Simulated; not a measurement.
# F$_{2}$H$_{3}$OSi$_{2}$ (SMILES F[Si](F)O[SiH3]) (doublet): what the fields show

Input

```
crystal:
  periodic: [false, false, false]
  atoms:
    - {symbol: F, position_ang: [0.240733, -2.108256, 1.523078]}
    - {symbol: Si, position_ang: [-0.441253, -1.746810, 0.133022]}
    - {symbol: F, position_ang: [0.105559, -2.791808, -0.928441]}
    - {symbol: O, position_ang: [0.015176, -0.276688, -0.329330]}
    - {symbol: Si, position_ang: [0.037403, 1.359910, -0.148374]}
    - {symbol: H, position_ang: [-1.326871, 1.837794, 0.186579]}
    - {symbol: H, position_ang: [0.483253, 1.949098, -1.431453]}
    - {symbol: H, position_ang: [0.978100, 1.719860, 0.939217]}
basis:
  gaussian: {orbitals: def2-TZVPP}
magnetization: {spin_polarized: true, initial_magnetization: 1}
hamiltonian: {xc: pbe0, dispersion: d4}
output: {orbitals: {seedname: orbitals}}
```

Launched as:

```sh
dft run in.yaml --threads 4 --pin off --events-out ev --progress --plain --max-ram 10444MiB
```

Geometry: PBE0-D4/def2-TZVP.

Computed with an electronic-structure code, UKS PBE0-D4/def2-TZVPP.

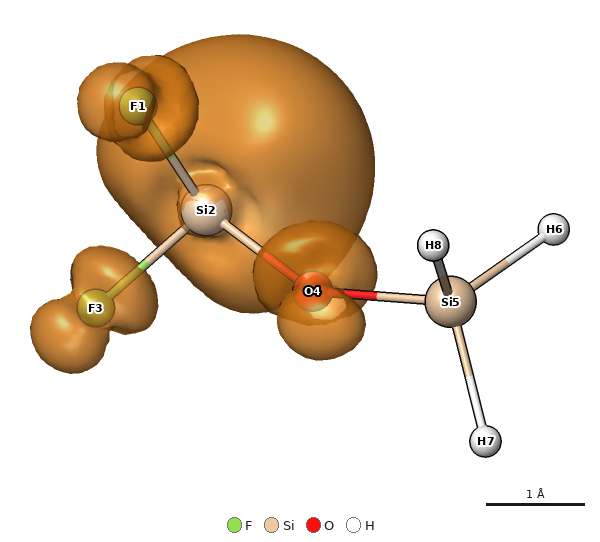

Figure 1. Isosurface of the spin density (α minus β) at +0.015 e/Å³ (orange), seen at a tilt.

**Describe the spin distribution.**

The unpaired spin (1 electron) lies mostly on Si2 (about 0.8) and O4 (about 0.1), in electrons by Hirshfeld's partition.

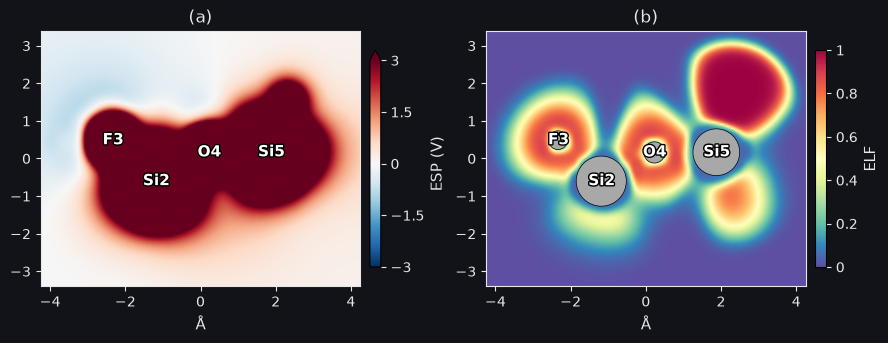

Figure 2. (a) electrostatic potential; (b) electron localisation function on the plane of atoms Si2, O4 and Si5. Grey discs cover the atomic cores in the ELF map.

**Read the bonding off the picture.**

- The section cuts through Si, F and O sites.
- Si–F (1.59 Å): the ELF peaks at about 0.85 in the valence shell of F, 0.6 Å from its nucleus, and is about 0.50 at the midpoint.
- Si–O (1.61 Å): the ELF peaks at about 0.85 between the atoms, as expected for a polar covalent bond.
- The ELF also peaks beside F3 and O4, away from the bonds: non-bonding electrons, paired or unpaired.
- In this plane, outside the dense part of the molecule, the potential is most negative (−0.8 V) near F3.

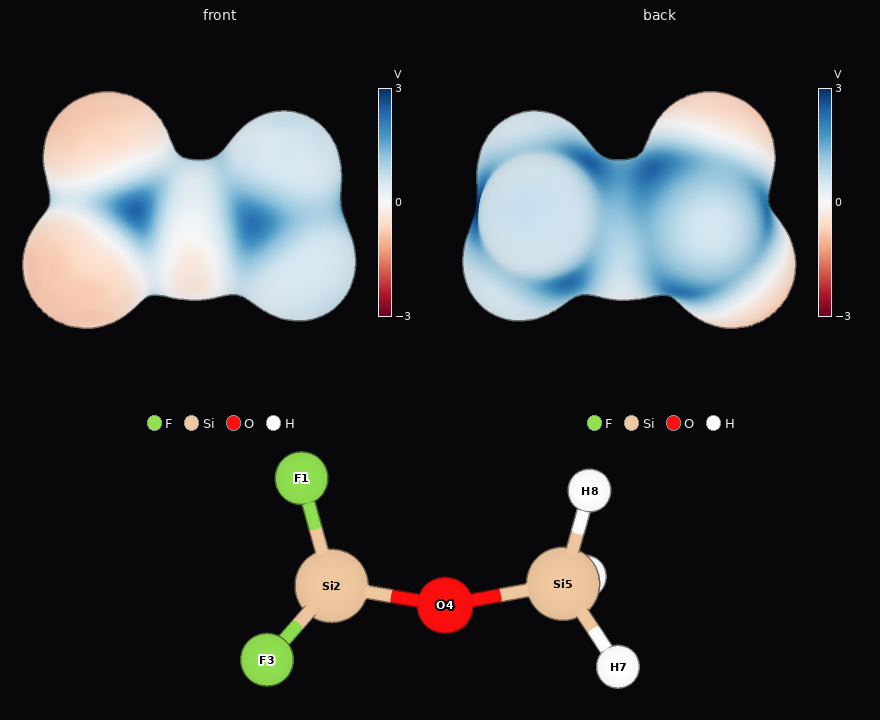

Figure 3. The molecular electrostatic potential painted on the density surface at 0.004 e/bohr³, seen from the front and from behind; the colour scale runs from red (negative) to blue (positive). The bare structure is drawn below in the same view.

**Where is the surface potential most negative and most positive?**

The most negative region (about −0.8 V) lies over F1 and F3, the most positive (about +2.7 V) over Si5.

Timing: a run of the PBE0-D4/def2-TZVPP single point behind this (8 atoms in its input) took 3.5 s of wall time on 4 threads of Arm Neoverse V2. The host was shared with other jobs. The program was a development build.
